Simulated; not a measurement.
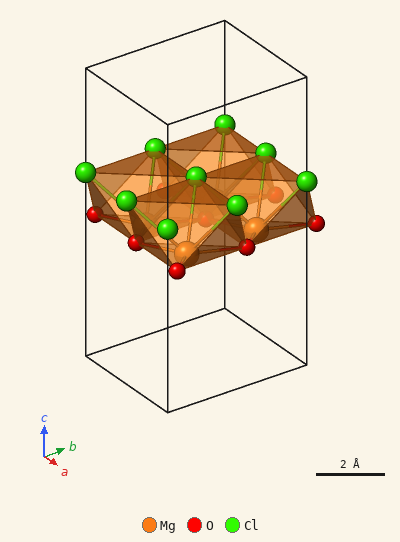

*The input geometry (polyhedral view of the 2 × 2 repeat of the cell, with the vacuum cut short, seen slightly off an axis; polyhedra are completed across the faces of the cell). An atom can appear more than once, as a periodic image.*

Geometry relaxation of MgClO (part 1 of 2)

System: MgClO (slab, 3 atoms in the cell).
Method: DFT PBE+D3(BJ), scalar-relativistic, plane waves, PAW, PAW set soft_1, spin-polarised.

The input holds or restrains some coordinates. Forces given for the steps count only the free coordinates. Figures and captions count atoms from 1; the log counts them from 0 in places.

The input:
```yaml
crystal:
  lattice:
    - [3.2945171183, 0.0, 0.0]
    - [-1.6472585592, 2.8531355176, 0.0]
    - [0.0, 0.0, 15.5]
  atoms:
    - { symbol: Mg, position: [0.3333333333, 0.6666666667, 0.2580645161] }
    - { symbol: O, position: [0.6666666667, 0.3333333333, 0.2580645161] }
    - { symbol: Cl, position: [1.0, 1.0, 0.3751021274], spin: 1.0 }
basis:
  ecutwfc: 420
kpoints:
  mp_grid: { grid: [9, 9, 1] }
hamiltonian:
  xc: pbe
  pseudopotentials: { kind: paw, paw: { folder: soft_1 } }
  dispersion: d3bj
scf:
  occupations: { method: gaussian, width: 0.05 }
output:
  forces: true
  eigenvalues: true
  populations: true
magnetization:
  spin_polarized: true
relax:
  adjacent_minimum: "off"
  f_tol: 0.025
  max_steps: 16
  constraints: [{ sites: [0, 1] }, { sites: [2], fix: xy }]
efield:
  axis: 3
  dipole_correction: true
  ramp_width: 0.04
```

Hardware: 1 thread of Arm Neoverse V1, 24 GiB of memory available, shared host.

Command:
```bash
dft run input.yaml --threads 1 --pin off --max-ram 3072MiB --backend cpu --events-out ev --progress --plain --runs-dir out
```

Log:
```
Engine: dft, aarch64-unknown-linux-gnu
Pseudopotentials: kind: paw
Pseudopotential: Mg, paw, valence charge 10, recommended cutoff 420 eV (normal), [file]
Pseudopotential: O, paw, valence charge 6, recommended cutoff 420 eV (normal), [file]
Pseudopotential: Cl, paw, valence charge 7, recommended cutoff 420 eV (normal), [file]
Functional definition: PBE
  parameter kappa = 0.804
  parameter beta = 0.06672455060314922
  exchange = pbe_x(kappa = kappa, mu = beta*pi^2/3)
  correlation = pbe_c(beta = beta)
Crystal: 3 atoms, lattice volume = 145.695 Å³
Basis set: ecut = 420 eV, 2907 PW (Γ), exchange–correlation on 48×48×216 points (8 copies of the dense FFT grid, shifted against one another)
Bands: 16, of which v1, the nominal top of the filled ones, is band 12 counted from 1 (11 counted from 0)
Symmetry: 6 space group operations
k-points: 12 of 81 (time reversal used)
Non-local potential: Mg, projectors of the file, l = 0: 3, l = 1: 2, l = 2: 1
Non-local potential: O, projectors of the file, l = 0: 2, l = 1: 2, l = 2: 1
Non-local potential: Cl, projectors of the file, l = 0: 2, l = 1: 2, l = 2: 1
PAW form: soft (Blöchl's): semilocal exchange-correlation on the pseudo side does not see the compensation charge
PAW one-centre angular grid: Mg, 110 points (default); XC on 64 Gauss nodes
PAW one-centre angular grid: O, 110 points (default); XC on 64 Gauss nodes
PAW one-centre angular grid: Cl, 110 points (default); XC on 64 Gauss nodes
Initial density: superposition of atomic densities (neutral atoms: chi_scale 0, normalization atom)
Starting moments: Σ|m| = 1 μB on 1 of 3 sites
Initial wavefunctions: pseudopotential atomic-orbital guess
Functional: x = pbe(κ = 0.804, μ = 0.2195149727645171), c = pbe(β = 0.06672455060314922)
SCF iter   1: F=—  HF=-3574.919680 eV  |F-HF|=—  |Δ(HF+E_count)|=         —  Δρ=4.34e-2 (↑4.34e-2 ↓4.26e-2)  dr2=1.35e1  dr2_m=3.79e-2  M=0.846 μB ∫|m|=0.853 μB  β_m=0.30  ethr=3.10e-3  p=-0.000 e·Å  D=-6.43e-6 V/Å  ΔV_dip=0.00 eV  dr2_dipole=7.57e-2  V_vac-E_F(+/−)=8.66/8.66 eV  ⟨swp⟩=7.9  Hψ=2670  notcnv=0
efield: sawtooth ramp at fractional position 0.7966 (placed from the atoms, in the widest stretch of the axis that holds none; the zero of the levels goes with the place), width 0.0400; the density the first Hamiltonian is built on has a dipole p = -0.000 e·Å; the dipole correction subtracts the counter field D = -6.43e-6 V/Å, which shifts the + side's vacuum level by +0.00 eV against the − side's; the planar-averaged density in the ramp window peaks in size at 6.3e-6 e/Å³
preconditioner: auto → LDOS  [metal: Δε(μ)=0.013 eV  Ē_g=12.668 eV  σ=0.050 eV  W_gap=0.15  n_scr=8 (ndim 8)  ℏωp=11.1 eV  f_vac=0.631  D(μ)=2.39/eV (n_scr^D=8)]
spin=Collinear: LDOS preconditioning applied to the charge; magnetization (m = ρ↑ − ρ↓) channel mixes plain (no charge-response kernel on spin).
SCF iter   2: F=—  HF=-3572.838673 eV  |F-HF|=—  |Δ(HF+E_count)|=    2.08e0  Δρ=2.62e-2 (↑2.62e-2 ↓2.43e-2)  dr2=5.92e0  dr2_m=1.91e-2  M=0.946 μB ∫|m|=0.949 μB  β_m=0.30  ethr=3.10e-3  p=-0.117 e·Å  D=-1.45e-1 V/Å  ΔV_dip=2.25 eV  dr2_dipole=1.81e-1  V_vac-E_F(+/−)=8.49/6.24 eV  ⟨swp⟩=3.3  Hψ=944  notcnv=0  defer=8  κ⁻¹=1.0e0(r=1)
SCF iter   3: F=—  HF=-3571.896903 eV  |F-HF|=—  |Δ(HF+E_count)|=   9.42e-1  Δρ=1.11e-2 (↑1.11e-2 ↓9.48e-3)  dr2=1.24e0  dr2_m=2.11e-2  M=1.000 μB ∫|m|=1.003 μB  β_m=0.30  ethr=3.10e-3  p=-0.246 e·Å  D=-3.05e-1 V/Å  ΔV_dip=4.73 eV  dr2_dipole=3.05e-1  V_vac-E_F(+/−)=7.94/3.21 eV  ⟨swp⟩=5.2  Hψ=1234  notcnv=0  defer=11  κ⁻¹=1.3e-2(r=2)
SCF iter   4: F=—  HF=-3571.840879 eV  |F-HF|=—  |Δ(HF+E_count)|=   5.60e-2  Δρ=1.50e-2 (↑1.50e-2 ↓6.76e-3)  dr2=8.84e-1  dr2_m=2.96e-2  M=1.000 μB ∫|m|=1.004 μB  β_m=0.30  ethr=3.10e-3  p=-0.148 e·Å  D=-1.84e-1 V/Å  ΔV_dip=2.86 eV  dr2_dipole=3.87e-2  V_vac-E_F(+/−)=7.79/4.93 eV  ⟨swp⟩=4.1  Hψ=1039  notcnv=0  defer=6  κ⁻¹=3.4e-3(r=3)
SCF iter   5: F=—  HF=-3571.820104 eV  |F-HF|=—  |Δ(HF+E_count)|=   2.08e-2  Δρ=2.08e-2 (↑5.68e-3 ↓2.08e-2)  dr2=6.80e-1  dr2_m=2.01e-1  M=1.000 μB ∫|m|=1.008 μB  β_m=0.30  ethr=3.10e-3  p=-0.185 e·Å  D=-2.30e-1 V/Å  ΔV_dip=3.57 eV  dr2_dipole=1.96e-2  V_vac-E_F(+/−)=7.21/3.64 eV  ⟨swp⟩=3.4  Hψ=754  notcnv=0  defer=6  κ⁻¹=2.2e-3(r=4)
SCF iter   6: F=—  HF=-3571.777747 eV  |F-HF|=—  |Δ(HF+E_count)|=   4.24e-2  Δρ=5.14e-3 (↑5.14e-3 ↓4.87e-3)  dr2=3.03e-2  dr2_m=2.87e-2  M=1.000 μB ∫|m|=1.007 μB  β_m=1.00  ethr=2.96e-3  p=-0.175 e·Å  D=-2.17e-1 V/Å  ΔV_dip=3.36 eV  dr2_dipole=5.20e-3  V_vac-E_F(+/−)=7.57/4.21 eV  ⟨swp⟩=2.8  Hψ=649  notcnv=0  κ⁻¹=1.1e-4(r=5)
SCF iter   7: F=—  HF=-3571.797330 eV  |F-HF|=—  |Δ(HF+E_count)|=   1.96e-2  Δρ=2.62e-3 (↑2.62e-3 ↓1.49e-3)  dr2=1.41e-2  dr2_m=4.01e-3  M=1.000 μB ∫|m|=1.012 μB  β_m=0.30  ethr=1.32e-4  p=-0.161 e·Å  D=-1.99e-1 V/Å  ΔV_dip=3.09 eV  dr2_dipole=2.89e-5  V_vac-E_F(+/−)=7.51/4.42 eV  ⟨swp⟩=4.2  Hψ=816  notcnv=0  κ⁻¹=9.4e-5(r=6)
SCF iter   8: F=—  HF=-3571.800952 eV  |F-HF|=—  |Δ(HF+E_count)|=   3.62e-3  Δρ=3.74e-3 (↑1.69e-3 ↓3.74e-3)  dr2=1.62e-2  dr2_m=9.45e-3  M=1.000 μB ∫|m|=1.013 μB  β_m=1.20  ethr=6.14e-5  p=-0.162 e·Å  D=-2.01e-1 V/Å  ΔV_dip=3.12 eV  dr2_dipole=2.93e-3  V_vac-E_F(+/−)=7.41/4.30 eV  ⟨swp⟩=2.5  Hψ=610  notcnv=0
Mixer restart at iter 8: flushing history
spin-set hold released at iteration 8 (site moments contracting): the magnetisation degrees of freedom join the quasi-Newton model from the next iteration; the mixer history was flushed
SCF iter   9: F=—  HF=-3571.807197 eV  |F-HF|=—  |Δ(HF+E_count)|=   6.24e-3  Δρ=3.49e-3 (↑1.16e-3 ↓3.49e-3)  dr2=6.77e-2  dr2_m=1.93e-3  M=1.000 μB ∫|m|=1.016 μB  β_m=0.48  ethr=6.14e-5  p=-0.163 e·Å  D=-2.02e-1 V/Å  ΔV_dip=3.13 eV  dr2_dipole=1.13e-2  V_vac-E_F(+/−)=7.40/4.27 eV  ⟨swp⟩=2.1  Hψ=690  notcnv=0  recentre
density mixer auto → msr1: a metal under ldos (density of states about μ 1.69 of a free-electron gas's, 8 screened modes)
SCF iter  10: F=—  HF=-3571.806691 eV  |F-HF|=—  |Δ(HF+E_count)|=   5.07e-4  Δρ=3.69e-3 (↑8.64e-4 ↓3.69e-3)  dr2=2.96e-2  dr2_m=6.70e-3  M=1.000 μB ∫|m|=1.016 μB  β_m=0.74  ethr=6.14e-5  p=-0.164 e·Å  D=-2.03e-1 V/Å  ΔV_dip=3.15 eV  dr2_dipole=5.08e-3  V_vac-E_F(+/−)=7.40/4.25 eV  ⟨swp⟩=1.7  Hψ=422  notcnv=0
SCF iter  11: F=—  HF=-3571.808357 eV  |F-HF|=—  |Δ(HF+E_count)|=   1.67e-3  Δρ=2.75e-3 (↑4.61e-4 ↓2.75e-3)  dr2=3.29e-2  dr2_m=2.03e-3  M=1.000 μB ∫|m|=1.020 μB  β_m=0.87  ethr=6.14e-5  p=-0.168 e·Å  D=-2.09e-1 V/Å  ΔV_dip=3.24 eV  dr2_dipole=5.18e-3  V_vac-E_F(+/−)=7.39/4.15 eV  ⟨swp⟩=2.7  Hψ=540  notcnv=0  defer=1
SCF iter  12: F=—  HF=-3571.806176 eV  |F-HF|=—  |Δ(HF+E_count)|=   2.18e-3  Δρ=5.14e-4 (↑1.83e-4 ↓5.14e-4)  dr2=1.08e-3  dr2_m=6.81e-5  M=1.000 μB ∫|m|=1.023 μB  β_m=0.82  ethr=6.14e-5  p=-0.174 e·Å  D=-2.16e-1 V/Å  ΔV_dip=3.35 eV  dr2_dipole=1.71e-4  V_vac-E_F(+/−)=7.42/4.07 eV  ⟨swp⟩=2.5  Hψ=536  notcnv=0  defer=1
SCF iter  13: F=—  HF=-3571.806264 eV  |F-HF|=—  |Δ(HF+E_count)|=   8.81e-5  Δρ=8.44e-5 (↑6.86e-5 ↓8.44e-5)  dr2=1.11e-5  dr2_m=5.11e-6  M=1.000 μB ∫|m|=1.023 μB  β_m=0.78  ethr=6.79e-8  p=-0.175 e·Å  D=-2.18e-1 V/Å  ΔV_dip=3.37 eV  dr2_dipole=2.36e-8  V_vac-E_F(+/−)=7.44/4.07 eV  ⟨swp⟩=10.2  Hψ=2867  notcnv=0
SCF iter  14: F=—  HF=-3571.806280 eV  |F-HF|=—  |Δ(HF+E_count)|=   1.59e-5  Δρ=2.87e-5 (↑2.18e-5 ↓2.87e-5)  dr2=2.56e-6  dr2_m=5.77e-7  M=1.000 μB ∫|m|=1.023 μB  β_m=0.80  ethr=4.82e-8  p=-0.175 e·Å  D=-2.18e-1 V/Å  ΔV_dip=3.38 eV  dr2_dipole=2.79e-7  V_vac-E_F(+/−)=7.44/4.06 eV  ⟨swp⟩=10.0  Hψ=2008  notcnv=0
SCF iter  15: F=-3571.806282 eV  HF=-3571.806282 eV  |F-HF|=1.40e-7  |Δ(HF+E_count)|=   1.68e-6  Δρ=1.18e-5 (↑7.36e-6 ↓1.18e-5)  dr2=3.38e-7  dr2_m=6.94e-8  M=1.000 μB ∫|m|=1.023 μB  ethr=1.11e-8  p=-0.175 e·Å  D=-2.18e-1 V/Å  ΔV_dip=3.38 eV  dr2_dipole=2.14e-8  V_vac-E_F(+/−)=7.44/4.06 eV  ⟨swp⟩=8.6  Hψ=1727  notcnv=0
SCF 1 converged in 15 iterations: F = -3571.806282 eV  dr2 = 3.38e-7
  greatest PAW one-centre occupation: 1.000 electrons in one spin orbital (limit 2), on the Mg atom at site 0 (counted from 0), in its partial waves of l = 1
relax step   1: F+E_penalty+E_count = -3571.80628204 eV  Δ(F+E_penalty+E_count) = +0.000e0 eV  max|allowed force component| = 1.910e0 eV/Å  Δτ_max = 0.0000 Å  (15 SCF iters, dr2 threshold 1.56e-5 eV, accepted)
Initial density: handed on by an earlier stage of this run
Starting moments: Σ|m| = 1 μB on 1 of 3 sites; this step starts from the density that it was given
Initial wavefunctions: those handed on with the density
iter 1 solved again at ethr=5.72e-4 eV; its pass at ethr=3.10e-3 eV (dr2=1.32e-1 eV) is discarded
SCF iter   1: F=—  HF=-3572.096618 eV  |F-HF|=—  |Δ(HF+E_count)|=         —  Δρ=7.90e-3 (↑1.60e-3 ↓7.90e-3)  dr2=1.29e-1  dr2_m=2.64e-2  M=0.999 μB ∫|m|=1.033 μB  β_m=1.20  ethr=5.72e-4  p=-0.175 e·Å  D=-2.18e-1 V/Å  ΔV_dip=3.38 eV  dr2_dipole=1.07e-2  V_vac-E_F(+/−)=7.53/4.15 eV  ⟨swp⟩=1.0  Hψ=2026  notcnv=0  defer=5
efield: sawtooth ramp at fractional position 0.7966 (handed on by an earlier solve), width 0.0400; the density the first Hamiltonian is built on has a dipole p = -0.175 e·Å; the dipole correction subtracts the counter field D = -2.18e-1 V/Å, which shifts the + side's vacuum level by +3.38 eV against the − side's; the planar-averaged density in the ramp window peaks in size at 7.6e-6 e/Å³
preconditioner: auto → LDOS  [metal: Δε(μ)=0.016 eV  Ē_g=11.974 eV  σ=0.050 eV  W_gap=0.18  n_scr=8 (ndim 8)  ℏωp=11.9 eV  f_vac=0.646  D(μ)=5.90/eV (n_scr^D=54)]
spin=Collinear: LDOS preconditioning applied to the charge; magnetization (m = ρ↑ − ρ↓) channel mixes plain (no charge-response kernel on spin).
SCF iter   2: F=—  HF=-3572.116026 eV  |F-HF|=—  |Δ(HF+E_count)|=   1.94e-2  Δρ=7.49e-3 (↑3.48e-3 ↓7.49e-3)  dr2=3.53e-1  dr2_m=5.87e-3  M=1.000 μB ∫|m|=1.027 μB  β_m=1.20  ethr=5.60e-4  p=-0.177 e·Å  D=-2.20e-1 V/Å  ΔV_dip=3.41 eV  dr2_dipole=4.42e-2  V_vac-E_F(+/−)=7.58/4.17 eV  ⟨swp⟩=2.2  Hψ=500  notcnv=0  defer=5  κ⁻¹=1.0e0(r=1)
preconditioner: auto → none  [insulator: Δε(μ)=0.086 eV  Ē_g=12.016 eV  σ=0.050 eV  W_gap=0.64  n_scr=8 (ndim 8)  ℏωp=11.9 eV  f_vac=0.646  D(μ)=5.72/eV (n_scr^D=54)  ε∞_Penn≈2.0]
density mixer auto → broyden: gapped, with few screened modes (density of states about μ 1.63 of a free-electron gas's, 8 screened modes)
SCF iter   3: F=—  HF=-3572.090725 eV  |F-HF|=—  |Δ(HF+E_count)|=   2.53e-2  Δρ=3.01e-3 (↑1.58e-3 ↓3.01e-3)  dr2=3.09e-2  dr2_m=1.55e-3  M=1.000 μB ∫|m|=1.024 μB  β_m=1.20  ethr=5.60e-4  p=-0.171 e·Å  D=-2.13e-1 V/Å  ΔV_dip=3.30 eV  dr2_dipole=2.10e-3  V_vac-E_F(+/−)=7.51/4.21 eV  ⟨swp⟩=2.2  Hψ=480  notcnv=0  defer=5  κ⁻¹=4.5e-2(r=2)
SCF iter   4: F=—  HF=-3572.090377 eV  |F-HF|=—  |Δ(HF+E_count)|=   3.48e-4  Δρ=1.46e-3 (↑1.22e-3 ↓1.46e-3)  dr2=5.28e-3  dr2_m=1.02e-4  M=1.000 μB ∫|m|=1.022 μB  β_m=1.20  ethr=1.34e-4  p=-0.171 e·Å  D=-2.12e-1 V/Å  ΔV_dip=3.29 eV  dr2_dipole=4.72e-7  V_vac-E_F(+/−)=7.55/4.26 eV  ⟨swp⟩=1.5  Hψ=474  notcnv=0  defer=5  κ⁻¹=8.6e-3(r=3)
SCF iter   5: F=—  HF=-3572.091309 eV  |F-HF|=—  |Δ(HF+E_count)|=   9.32e-4  Δρ=6.34e-4 (↑6.34e-4 ↓5.42e-4)  dr2=1.17e-3  dr2_m=4.45e-5  M=1.000 μB ∫|m|=1.020 μB  β_m=1.20  ethr=2.29e-5  p=-0.174 e·Å  D=-2.16e-1 V/Å  ΔV_dip=3.35 eV  dr2_dipole=6.68e-5  V_vac-E_F(+/−)=7.58/4.24 eV  ⟨swp⟩=2.1  Hψ=603  notcnv=0  defer=5  κ⁻¹=2.8e-3(r=4)
SCF iter   6: F=—  HF=-3572.091861 eV  |F-HF|=—  |Δ(HF+E_count)|=   5.51e-4  Δρ=2.13e-4 (↑2.13e-4 ↓1.97e-4)  dr2=1.23e-4  dr2_m=3.85e-6  M=1.000 μB ∫|m|=1.019 μB  β_m=1.20  ethr=5.08e-6  p=-0.174 e·Å  D=-2.16e-1 V/Å  ΔV_dip=3.34 eV  dr2_dipole=5.92e-9  V_vac-E_F(+/−)=7.57/4.23 eV  ⟨swp⟩=1.9  Hψ=543  notcnv=0  defer=5  κ⁻¹=6.4e-4(r=5)
SCF iter   7: F=—  HF=-3572.092086 eV  |F-HF|=—  |Δ(HF+E_count)|=   2.25e-4  Δρ=1.03e-4 (↑9.19e-5 ↓1.03e-4)  dr2=4.20e-5  dr2_m=3.43e-7  M=1.000 μB ∫|m|=1.019 μB  β_m=1.20  ethr=5.35e-7  p=-0.173 e·Å  D=-2.15e-1 V/Å  ΔV_dip=3.34 eV  dr2_dipole=2.39e-7  V_vac-E_F(+/−)=7.56/4.22 eV  ⟨swp⟩=2.5  Hψ=625  notcnv=0  defer=5  κ⁻¹=4.4e-5(r=6)
SCF iter   8: F=-3572.092186 eV  HF=-3572.092182 eV  |F-HF|=3.67e-6  |Δ(HF+E_count)|=   9.64e-5  Δρ=1.96e-5 (↑1.96e-5 ↓1.84e-5)  dr2=1.94e-6  dr2_m=6.19e-8  M=1.000 μB ∫|m|=1.019 μB  ethr=1.82e-7  p=-0.173 e·Å  D=-2.15e-1 V/Å  ΔV_dip=3.33 eV  dr2_dipole=2.63e-7  V_vac-E_F(+/−)=7.56/4.23 eV  ⟨swp⟩=9.5  Hψ=2029  notcnv=0
SCF 2 converged in 8 iterations: F = -3572.092186 eV  dr2 = 1.94e-6
[... from here on the iterations of each SCF are left out, up to the last one ...]
relax step   2: F+E_penalty+E_count = -3572.09218563 eV  Δ(F+E_penalty+E_count) = -2.859e-1 eV  max|allowed force component| = 1.079e0 eV/Å  Δτ_max = 0.1950 Å  (8 SCF iters, dr2 threshold 1.00e-4 eV, accepted)
efield: sawtooth ramp at fractional position 0.7966 (handed on by an earlier solve), width 0.0400; the density the first Hamiltonian is built on has a dipole p = -0.173 e·Å; the dipole correction subtracts the counter field D = -2.15e-1 V/Å, which shifts the + side's vacuum level by +3.33 eV against the − side's; the planar-averaged density in the ramp window peaks in size at 7.7e-6 e/Å³
preconditioner: auto → LDOS  [metal: Δε(μ)=0.008 eV  Ē_g=11.920 eV  σ=0.050 eV  W_gap=0.08  n_scr=8 (ndim 8)  ℏωp=11.9 eV  f_vac=0.635  D(μ)=5.54/eV (n_scr^D=54)]
spin=Collinear: LDOS preconditioning applied to the charge; magnetization (m = ρ↑ − ρ↓) channel mixes plain (no charge-response kernel on spin).
density mixer auto → msr1: a metal under ldos (density of states about μ 1.61 of a free-electron gas's, 8 screened modes)
SCF 3 converged in 9 iterations: F = -3572.244725 eV  dr2 = 2.27e-6
relax step   3: F+E_penalty+E_count = -3572.24472471 eV  Δ(F+E_penalty+E_count) = -1.525e-1 eV  max|allowed force component| = 5.348e-1 eV/Å  Δτ_max = 0.1950 Å  (9 SCF iters, dr2 threshold 7.27e-5 eV, accepted)
efield: sawtooth ramp at fractional position 0.7966 (handed on by an earlier solve), width 0.0400; the density the first Hamiltonian is built on has a dipole p = -0.165 e·Å; the dipole correction subtracts the counter field D = -2.05e-1 V/Å, which shifts the + side's vacuum level by +3.17 eV against the − side's; the planar-averaged density in the ramp window peaks in size at 6.9e-6 e/Å³
preconditioner: auto → LDOS  [metal: Δε(μ)=0.007 eV  Ē_g=11.873 eV  σ=0.050 eV  W_gap=0.08  n_scr=8 (ndim 8)  ℏωp=11.9 eV  f_vac=0.622  D(μ)=5.35/eV (n_scr^D=54)]
spin=Collinear: LDOS preconditioning applied to the charge; magnetization (m = ρ↑ − ρ↓) channel mixes plain (no charge-response kernel on spin).
preconditioner: auto → none  [insulator: Δε(μ)=0.052 eV  Ē_g=11.832 eV  σ=0.050 eV  W_gap=0.53  n_scr=8 (ndim 8)  ℏωp=11.9 eV  f_vac=0.622  D(μ)=3.45/eV (n_scr^D=10)  ε∞_Penn≈2.0]
density mixer auto → broyden: gapped, with few screened modes (density of states about μ 1.64 of a free-electron gas's, 8 screened modes)
SCF 4 converged in 7 iterations: F = -3572.315831 eV  dr2 = 3.53e-5
relax step   4: F+E_penalty+E_count = -3572.31583116 eV  Δ(F+E_penalty+E_count) = -7.111e-2 eV  max|allowed force component| = 2.041e-1 eV/Å  Δτ_max = 0.2000 Å  (7 SCF iters, dr2 threshold 7.03e-5 eV, accepted)
efield: sawtooth ramp at fractional position 0.7966 (handed on by an earlier solve), width 0.0400; the density the first Hamiltonian is built on has a dipole p = -0.157 e·Å; the dipole correction subtracts the counter field D = -1.95e-1 V/Å, which shifts the + side's vacuum level by +3.02 eV against the − side's; the planar-averaged density in the ramp window peaks in size at 8.3e-6 e/Å³
preconditioner: auto → LDOS  [metal: Δε(μ)=0.008 eV  Ē_g=11.820 eV  σ=0.050 eV  W_gap=0.09  n_scr=8 (ndim 8)  ℏωp=11.9 eV  f_vac=0.609  D(μ)=4.58/eV (n_scr^D=40)]
spin=Collinear: LDOS preconditioning applied to the charge; magnetization (m = ρ↑ − ρ↓) channel mixes plain (no charge-response kernel on spin).
preconditioner: auto → none  [insulator: Δε(μ)=0.059 eV  Ē_g=11.787 eV  σ=0.050 eV  W_gap=0.60  n_scr=8 (ndim 8)  ℏωp=11.9 eV  f_vac=0.609  D(μ)=2.71/eV (n_scr^D=8)  ε∞_Penn≈2.0]
density mixer auto → broyden: gapped, with few screened modes (density of states about μ 1.72 of a free-electron gas's, 8 screened modes)
SCF 5 converged in 11 iterations: F = -3572.336336 eV  dr2 = 1.58e-8
```
